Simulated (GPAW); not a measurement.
# Collinear magnetic orders of Co4 Ru6 Co4 0001 with GPAW

Wanted: the moments of Co4 Ru6 Co4 0001 and the energy of each order that was tried.

Main program and level: GPAW 26.7.0; PBE; plane waves with GPAW's PAW setups, scalar-relativistic.

## 1. Starting point

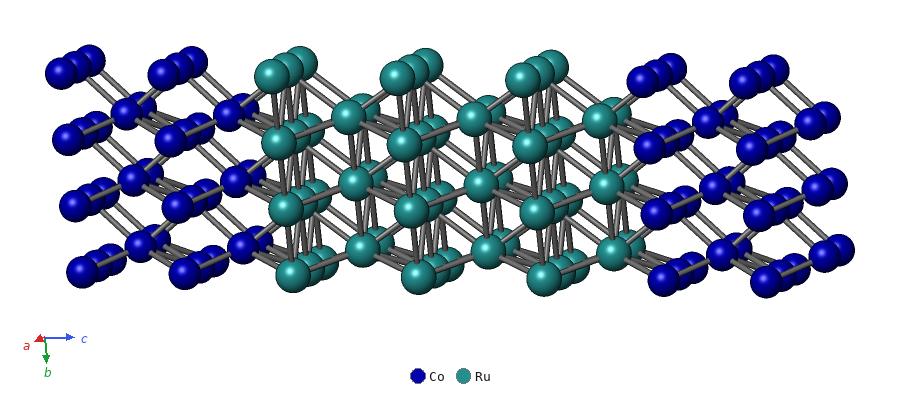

The starting structure, seen from the side, with the c axis across the page (cobalt blue, ruthenium teal). 2×3×1 cells are drawn. Bonds to atoms that aren't drawn are left out. Some periodic images of atoms are drawn too.

The cell holds 14 atoms: 8 Co and 6 Ru. Cell: a = 2.706 Å, b = 2.706 Å, c = 37.121 Å, α = 90.0°, β = 90.0°, γ = 120.0°. ideal sites on the substrate's mesh, layer spacings from atomic volumes, unrelaxed, 12 A of vacuum. Vacuum lies along c.

Coordinates:

```cif
data_structure
_symmetry_space_group_name_H-M 'P 1'
_symmetry_Int_Tables_number 1
_cell_length_a 2.7060
_cell_length_b 2.7060
_cell_length_c 37.1206
_cell_angle_alpha 90.000
_cell_angle_beta 90.000
_cell_angle_gamma 120.000
_cell_volume 235.40
loop_
_atom_site_label
_atom_site_type_symbol
_atom_site_fract_x
_atom_site_fract_y
_atom_site_fract_z
_atom_site_occupancy
Co1 Co 0.00000 0.00000 0.16164 1
Co2 Co 0.33333 0.66667 0.20879 1
Co3 Co 0.00000 0.00000 0.25594 1
Co4 Co 0.33333 0.66667 0.30310 1
Ru5 Ru 0.00000 0.00000 0.35556 1
Ru6 Ru 0.33333 0.66667 0.41334 1
Ru7 Ru 0.00000 0.00000 0.47111 1
Ru8 Ru 0.33333 0.66667 0.52889 1
Ru9 Ru 0.00000 0.00000 0.58666 1
Ru10 Ru 0.33333 0.66667 0.64444 1
Co11 Co 0.00000 0.00000 0.69690 1
Co12 Co 0.33333 0.66667 0.74406 1
Co13 Co 0.00000 0.00000 0.79121 1
Co14 Co 0.33333 0.66667 0.83837 1
```

## 2. Start 1: ferro ++++++++

Parallel moments need no larger cell; this start tests for a ferromagnetic state only.

order1.py

```python
import json
import numpy as np
from ase import Atoms
from ase.parallel import paropen, parprint
from gpaw import GPAW

atoms = Atoms(['Co', 'Co', 'Co', 'Co', 'Ru', 'Ru', 'Ru', 'Ru', 'Ru', 'Ru', 'Co', 'Co', 'Co', 'Co'],
    cell=[[2.706, 0.0, 0.0],
         [-1.353, 2.343465, 0.0],
         [0.0, 0.0, 37.120574]],
    scaled_positions=[[0.0, 0.0, 0.161635],
         [0.333333, 0.666667, 0.20879],
         [0.0, 0.0, 0.255944],
         [0.333333, 0.666667, 0.303099],
         [0.0, 0.0, 0.355563],
         [0.333333, 0.666667, 0.413338],
         [0.0, 0.0, 0.471113],
         [0.333333, 0.666667, 0.528887],
         [0.0, 0.0, 0.586662],
         [0.333333, 0.666667, 0.644437],
         [0.0, 0.0, 0.696901],
         [0.333333, 0.666667, 0.744056],
         [0.0, 0.0, 0.79121],
         [0.333333, 0.666667, 0.838365]],
    pbc=True,
    magmoms=[1.8, 1.8, 1.8, 1.8, 0.0, 0.0, 0.0, 0.0, 0.0, 0.0, 1.8, 1.8, 1.8, 1.8])
atoms.calc = GPAW(mode={'name': 'pw', 'ecut': 450},
    xc='PBE',
    kpts={'size': (20, 20, 1), 'gamma': True},
    occupations={'name': 'fermi-dirac', 'width': 0.05},
    convergence={'density': 1e-05, 'energy': 1e-05},
    maxiter=200,
    mixer={'name': 'pulay', 'beta': 0.03, 'nmaxold': 8, 'weight': 100},
    symmetry={'tolerance': 1e-4},
    txt='order1.txt')
e = atoms.get_potential_energy(force_consistent=True)
res = {'free_energy': e, 'energy_sigma0': atoms.get_potential_energy(), 'fermi_energy': atoms.calc.get_fermi_level()}
res['moments'] = atoms.get_magnetic_moments().tolist()
res['total'] = atoms.get_magnetic_moment()
parprint('site moments (muB):', np.round(res['moments'], 3))
parprint(f"total moment: {res['total']:.3f} muB")
parprint(f'free energy: {e:.6f} eV')
atoms.calc.write('order1.gpw')
with paropen('results.json', 'w') as f:
    json.dump(res, f)
```

The run is started by

```
$ OMP_NUM_THREADS=1 mpirun -n 8 gpaw python order1.py > order1.log
```

Numbers of over 12 decimals in the logs are rounded to 6 here.

Output:

```text
site moments (muB): [ 1.829  1.733  1.638  1.368  0.002 -0.057  0.02   0.02  -0.057  0.002
  1.368  1.638  1.733  1.829]
total moment: 12.689 muB
free energy: -117.741046 eV

--- order1.txt ---
Input parameters:
  mode=PW(ecut=450),
  convergence={'density': 1e-05, 'energy': 1e-05},
  kpts=MonkhorstPack(size=(20, 20, 1), gamma=True),
  maxiter=200,
  mixer=Pulay(name='pulay', nmaxold=8, beta=0.03, weight=100, sigma=0.015, g_ss=None),
  occupations=Occupations(name='fermi-dirac', width=0.05),
  symmetry=Symmetry(tolerance=0.0001),
  xc=XC(name='PBE')

Diagonalizing LCAO Hamiltonian
Converting LCAO to pw mode

        Co

       Co
        Co

       Co
        Ru

       Ru

        Ru

       Ru

        Ru

       Ru
        Co

       Co
        Co

       Co

Atoms  # Å, Bohr magnetons
|    | symbol |         x |        y |         z |    initial magnetic moments |
|----|--------|-----------|----------|-----------|-----------------------------|
|  0 |     Co |  0.000000 | 0.000000 |  5.999984 | ( 0.0000,  0.0000,  1.8000) |
|  1 |     Co | -0.000001 | 1.562311 |  7.750405 | ( 0.0000,  0.0000,  1.8000) |
|  2 |     Co |  0.000000 | 0.000000 |  9.500788 | ( 0.0000,  0.0000,  1.8000) |
|  3 |     Co | -0.000001 | 1.562311 | 11.251209 | ( 0.0000,  0.0000,  1.8000) |
|  4 |     Ru |  0.000000 | 0.000000 | 13.198703 | ( 0.0000,  0.0000,  0.0000) |
|  5 |     Ru | -0.000001 | 1.562311 | 15.343344 | ( 0.0000,  0.0000,  0.0000) |
|  6 |     Ru |  0.000000 | 0.000000 | 17.487985 | ( 0.0000,  0.0000,  0.0000) |
|  7 |     Ru | -0.000001 | 1.562311 | 19.632589 | ( 0.0000,  0.0000,  0.0000) |
|  8 |     Ru |  0.000000 | 0.000000 | 21.777230 | ( 0.0000,  0.0000,  0.0000) |
|  9 |     Ru | -0.000001 | 1.562311 | 23.921871 | ( 0.0000,  0.0000,  0.0000) |
| 10 |     Co |  0.000000 | 0.000000 | 25.869365 | ( 0.0000,  0.0000,  1.8000) |
| 11 |     Co | -0.000001 | 1.562311 | 27.619786 | ( 0.0000,  0.0000,  1.8000) |
| 12 |     Co |  0.000000 | 0.000000 | 29.370169 | ( 0.0000,  0.0000,  1.8000) |
| 13 |     Co | -0.000001 | 1.562311 | 31.120590 | ( 0.0000,  0.0000,  1.8000) |

Unit cell  # Å
| periodic |         x |        y |         z |   lengths |     angles |
|----------|-----------|----------|-----------|-----------|------------|
|      yes |  2.706000 | 0.000000 |  0.000000 |  2.706000 |  90.000000 |
|      yes | -1.353000 | 2.343465 |  0.000000 |  2.706000 |  90.000000 |
|      yes |  0.000000 | 0.000000 | 37.120574 | 37.120574 | 119.999997 |

Number of symmetries: 6

BZ-sampling:
  Number of BZ points: 400
  Number of IBZ points: 44

  Monkhorst-Pack size: [20, 20, 1]
  Monkhorst-Pack shift: [0.025, 0.025, 0.0]

K-points  # in reciprocal-cell coordinates
|     |                                coordinates |     weight |
|-----|--------------------------------------------|------------|
|   0 | ( -0.00000000,  -0.00000000,   0.00000000) | 0.00250000 |
|   1 | (  0.05000000,  -0.00000000,   0.00000000) | 0.01500000 |
|   2 | (  0.10000000,  -0.05000000,   0.00000000) | 0.01500000 |
|   3 | (  0.10000000,  -0.00000000,   0.00000000) | 0.01500000 |
|   4 | (  0.15000000,  -0.05000000,   0.00000000) | 0.03000000 |
|   5 | (  0.15000000,  -0.00000000,   0.00000000) | 0.01500000 |
|   6 | (  0.20000000,  -0.10000000,   0.00000000) | 0.01500000 |
|   7 | (  0.20000000,  -0.05000000,   0.00000000) | 0.03000000 |
|   8 | (  0.20000000,  -0.00000000,   0.00000000) | 0.01500000 |
|   9 | (  0.25000000,  -0.10000000,   0.00000000) | 0.03000000 |
| ... |                                            |            |
|  43 | (  0.50000000,   0.50000000,   0.00000000) | 0.00750000 |

Plane wave coefficients: 5169
Cutoff: 450.000000 eV

Spin-components: 2 (collinear spins)
Bands:           114
Projectors:      84
Spin-degeneracy: 1
Datatype:        complex128

Parallelization:
  kpt:    8
  domain: 1
  band:   1

Density:
  Valence electrons: 168.0
  Components: 2
  Grid points: [ 14  14 189]
  Charge: 0.0  # |e|

Potential:
  Grid points: [ 14  14 189]

species:
  Co:
    name:    Cobalt
    Z:       27.0
    valence: 9
    core:    18
    charge:  0.0  # [|e|]
    compensation charges:
      type: gauss
      rc: 0.32  # [Å]
      lmax: 2
    cutoffs:
      filter: 1.87  # [Å]
      core: 2.55  # [Å]
    projectors
    | kind |    occ | energy [eV] | rcut [Å] |
    |------|--------|-------------|----------|
    |   4s |  2.000 |      -5.469 |    1.005 |
    |   4p |  0.000 |      -1.277 |    1.058 |
    |   3d |  7.000 |      -8.205 |    1.005 |
    |    s |        |      21.742 |    1.005 |
    |    p |        |      25.934 |    1.058 |
    |    d |        |      19.007 |    1.005 |

    Using partial waves for Co as LCAO basis

  Ru:
    name:    Ruthenium
    Z:       44.0
    valence: 16
    core:    28
    charge:  0.0  # [|e|]
    compensation charges:
      type: gauss
      rc: 0.39  # [Å]
      lmax: 2
    cutoffs:
      filter: 2.16  # [Å]
      core: 1.30  # [Å]
    projectors
    | kind |    occ | energy [eV] | rcut [Å] |
    |------|--------|-------------|----------|
    |   4s |  2.000 |     -76.316 |    1.281 |
    |   5s |  1.000 |      -4.236 |    1.281 |
    |   4p |  6.000 |     -46.423 |    1.286 |
    |   5p |  0.000 |      -0.913 |    1.286 |
    |   4d |  7.000 |      -5.203 |    1.254 |
    |    d |        |      22.008 |    1.254 |

    Using partial waves for Ru as LCAO basis

Reference energy: -1042692.429143  # eV

eigensolver:
  PPCG
  Converge bands: occupied
  niter=2

density mixing:
  Pulay-Mixer
  Linear mixing parameters: 0.03
  Old densities: 8
  Fourier metric: weight=100, sigma=0.015

occupation numbers:
  Fermi-Dirac:
    width: 0.0500  # eV

poisson solver:
  ecut: 3600.000000  # eV

xc functional:
  name: PBE with 2 nearest neighbor stencil

convergence criteria:
- Maximum integral of absolute [dens]ity change: 1e-05 electrons / valence electron
- Maximum [total energy] change in last 3 cyles: 1e-05 eV / valence electron
- Maximum integral of absolute [eigenst]ate change: 4e-08 eV^2 / valence electron
maximum number of iterations: 200

SCF iterations
|iter     |      energy | eigst |  dens |  magmom |
|---------|-------------|-------|-------|---------|
|iter:   1|       0s | -147.519660 | +0.32 |       | +14.4216|
|iter:   2|      16s | -951.708838 | +1.47 | -0.59 | +14.0612|
|iter:   3|      31s | -154.919600 | +0.89 | -0.28 | +13.9947|
|iter:   4|      46s | -124.493191 | +0.37 | -0.72 | +14.0181|
|iter:   5|      61s | -125.312985 | -1.09 | -0.97 | +14.0188|
|iter:   6|      77s | -126.032822 | -2.28 | -0.98 | +14.0176|
|iter:   7|      92s | -127.210153 | -2.61 | -0.96 | +14.0013|
|iter:   8|     107s | -121.218966 | -1.66 | -0.92 | +13.8985|
|iter:   9|     122s | -122.591242 | -1.94 | -1.10 | +13.8297|
|iter:  10|     138s | -120.658678 | -2.09 | -1.00 | +13.8711|
[... 65 iterations left out ...]
|iter:  76|    1044s | -117.678384c| -8.64c| -4.59 | +12.6887|
|iter:  77|    1052s | -117.678384c| -8.65c| -4.62 | +12.6887|
|iter:  78|    1060s | -117.678384c| -9.00c| -4.63 | +12.6887|
|iter:  79|    1067s | -117.678383c| -8.84c| -4.66 | +12.6888|
|iter:  80|    1075s | -117.678384c| -9.03c| -4.67 | +12.6888|
|iter:  81|    1083s | -117.678383c| -9.27c| -4.70 | +12.6888|
|iter:  82|    1090s | -117.678383c| -8.87c| -4.73 | +12.6890|
|iter:  83|    1098s | -117.678383c| -8.70c| -4.81 | +12.6891|
|iter:  84|    1105s | -117.678383c| -9.01c| -4.94 | +12.6892|
|iter:  85|    1112s | -117.678383c| -9.41c| -5.04c| +12.6892|

Converged in 85 steps
Energy contributions relative to reference atoms: (reference = -1042692.429143)

Energy contributions:
  Kinetic:          60.307169
  Coulomb:         -69.178132
  Zero:              0.896821
  External:          0.000000
  Xc:             -109.641579
  Entropy:          -0.125325
  Spinorbit:         0.000000
  ----------------------------
  Free energy:    -117.741046
  Extrapolated:   -117.678383

dipole moment: (-46.479939, -39.689916, -0.000146)  # |e|*Ang

Total magnetic moment: (0.000000, 0.000000, 12.689185)

Local magnetic moments
|        x |        y |         z |
|----------|----------|-----------|
| 0.000000 | 0.000000 |  1.829105 |  # Co   0
| 0.000000 | 0.000000 |  1.732870 |  # Co   1
| 0.000000 | 0.000000 |  1.637587 |  # Co   2
| 0.000000 | 0.000000 |  1.368014 |  # Co   3
| 0.000000 | 0.000000 |  0.002058 |  # Ru   4
| 0.000000 | 0.000000 | -0.057142 |  # Ru   5
| 0.000000 | 0.000000 |  0.020230 |  # Ru   6
| 0.000000 | 0.000000 |  0.020232 |  # Ru   7
| 0.000000 | 0.000000 | -0.057141 |  # Ru   8
| 0.000000 | 0.000000 |  0.002052 |  # Ru   9
| 0.000000 | 0.000000 |  1.368017 |  # Co  10
| 0.000000 | 0.000000 |  1.637611 |  # Co  11
| 0.000000 | 0.000000 |  1.732866 |  # Co  12
| 0.000000 | 0.000000 |  1.829089 |  # Co  13

Fermi level: 7.390
Eigenvalues  # (at kpt = [-0.000, -0.000, 0.000])
| band index |      eig [eV] | occ [0-1] |      eig [eV] | occ [0-1] |
|------------|---------------|-----------|---------------|-----------|
|          0 |       -65.735 |     1.000 |       -65.742 |     1.000 |
|        ... |               |           |               |           |
|         83 |         5.974 |     1.000 |         7.427 |     0.321 |
|         84 |         6.336 |     1.000 |         7.428 |     0.316 |
|         85 |         6.336 |     1.000 |         7.508 |     0.086 |
|         86 |         6.499 |     1.000 |         7.508 |     0.086 |
|         87 |         6.499 |     1.000 |         7.694 |     0.002 |
|         88 |         6.601 |     1.000 |         7.694 |     0.002 |
|         89 |         6.601 |     1.000 |         7.706 |     0.002 |
|         90 |         6.715 |     1.000 |         7.947 |     0.000 |
|         91 |         6.715 |     1.000 |         7.947 |     0.000 |
|         92 |         6.750 |     1.000 |         8.180 |     0.000 |
|         93 |         6.763 |     1.000 |         8.207 |     0.000 |
|         94 |         6.763 |     1.000 |         8.207 |     0.000 |
|         95 |         7.131 |     0.994 |         8.296 |     0.000 |
|         96 |         7.131 |     0.994 |         8.296 |     0.000 |
|         97 |         7.364 |     0.626 |         8.369 |     0.000 |
|        ... |               |           |               |           |
|        113 |        17.929 |     0.000 |        18.128 |     0.000 |

No gap
No difference between direct/indirect transitions
```

Elapsed: 19 min, on 8 MPI ranks of Arm Neoverse V1, shared host; peak memory 3.1 GiB.

Spin moment in the augmentation sphere by atom:

```csv
atom,spin moment in the augmentation sphere (μB)
Co1,1.83
Co2,1.73
Co3,1.64
Co4,1.37
Ru5,0.00
Ru6,-0.06
Ru7,0.02
Ru8,0.02
Ru9,-0.06
Ru10,0.00
Co11,1.37
Co12,1.64
Co13,1.73
Co14,1.83
```

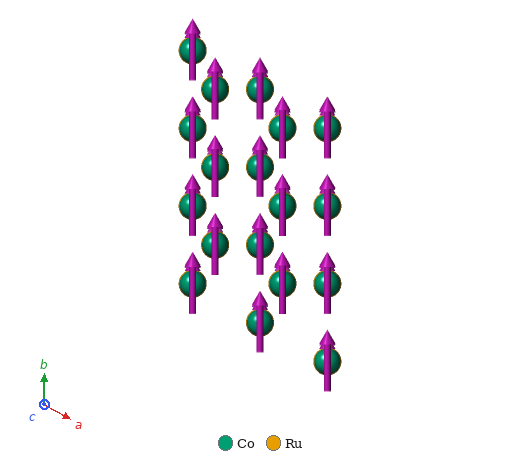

Spin moment in the augmentation sphere as arrows, the longest 1.83 μB. Up and down stand for the sign. Arrows give size and sign along the axis of quantisation, drawn up and down the page. 2×3×1 cells are drawn. Some periodic images of atoms are drawn too.

Numbers from this step:

```yaml
magnetization: 12.69 μB
final_state: ferromagnetic
```

After 85 cycles the largest moment stands at 1.83 μB.

[end of part 1 of 2]

[Logs and program files are shortened in this print: banners, set-up blocks, solver, clock and traceback lines can be left out without a mark of their own.]

[Logs are printed without paths, hosts, clocks, repeated set-up lines and the standing remarks that a program may print on its own settings, such as how far it seeks lower states.]

[Hosts, paths, dates, database ids (printed as entryN), source tags and the programs' standing remarks are cut or masked in the printed files.]

[Where a cell is said to come from a database of computed structures, the database is the Materials Project.]
